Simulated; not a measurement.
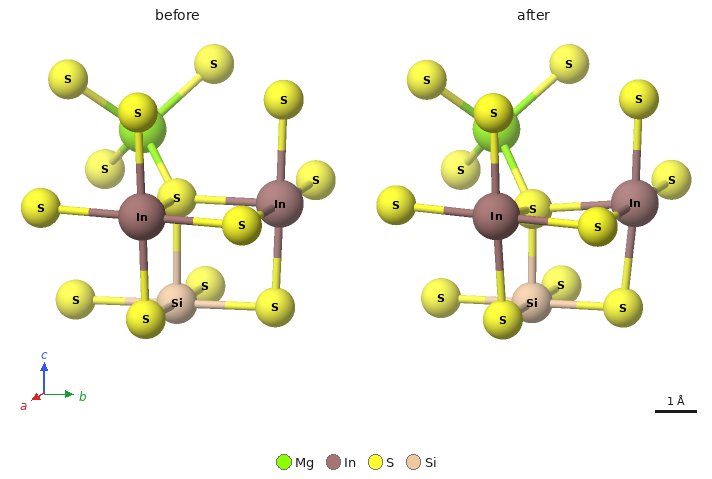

The structure of a defect cell of composition Mg$_{8}$In$_{14}$S$_{32}$Si$_{2}$ before (left) and after (right) a relaxation, at one scale.

Style: ball-and-stick. Shown: the atoms within 4.2 Å of the atom that moves most (axes of the cell of the calculation (origin shifted)), slightly off an axis.

All numbers below come from DFT, PBEsol, PAW, plane waves. (plane-wave cutoff 420 eV; k-point mesh 1 × 1 × 1; mesh shifted by (0.25, 0.25, 0.25); no spin polarisation; atoms relaxed in a fixed cell; force threshold 0.03 eV/Å; at most 80 steps)

### Summarise the run.

After 11 geometry steps the energy has fallen by 1.327 eV per cell of the calculation. The largest force component goes from 1.1 to 0.015 eV/Å. The atom that moves furthest is an S atom (0.30 Å roughly along [−1 0 −3]). By element the largest moves are S 0.30 Å, In 0.11 Å, Mg 0.10 Å, Si 0.04 Å. The lattice vectors keep their values. Near-neighbour distances that change, for instance: S–Si 2.676 → 2.359 Å, S–Si 2.650 → 2.368 Å, S–Si 2.596 → 2.370 Å, Mg–S 2.405 → 2.552 Å. Bond angles that change, for instance: Mg–S–In 125.4° → 115.7°, Mg–S–Si 122.1° → 130.1°, S–Mg–S 111.4° → 104.6°. Cost: 16 s on 1 × NVIDIA GB300 Max-Q with 8 threads of Arm Neoverse-V2, peak memory 1.9 GiB.
